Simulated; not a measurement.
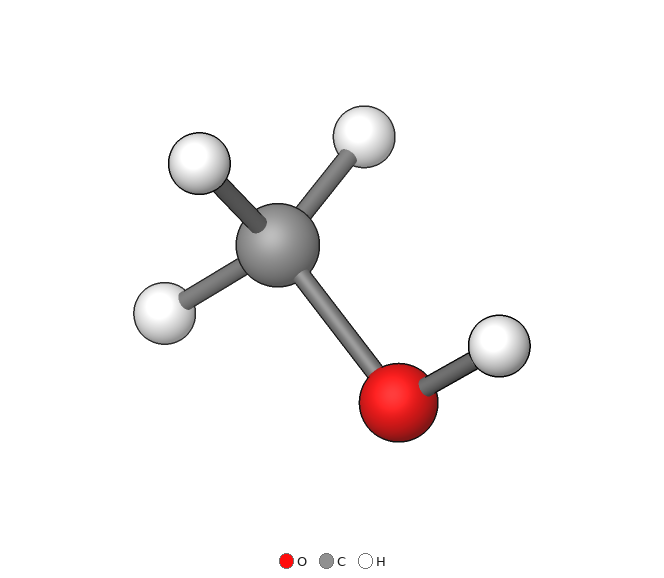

(Drawn from a calculation with the program.)

Ball-and-stick drawing of a structure.

**Give the formula.**

CH4O, 6 atoms: 1 carbon, 4 hydrogen and 1 oxygen.

**Give the symmetry (Schoenflies symbol).**

Cs.

**How many atoms are distinct by symmetry?**

5: 1 O, 1 C, 1 H, 2 H, 1 H.

**How many bonds of each kind are drawn?**

3 C–H, 1 C–O, 1 O–H. Sticks follow a distance rule.

The PBE0-D4/def2-TZVP relaxation behind this (6 atoms in its input) took 0.9 s of wall time on 8 threads of Arm Neoverse V2. The host was shared, and the program was a development build.
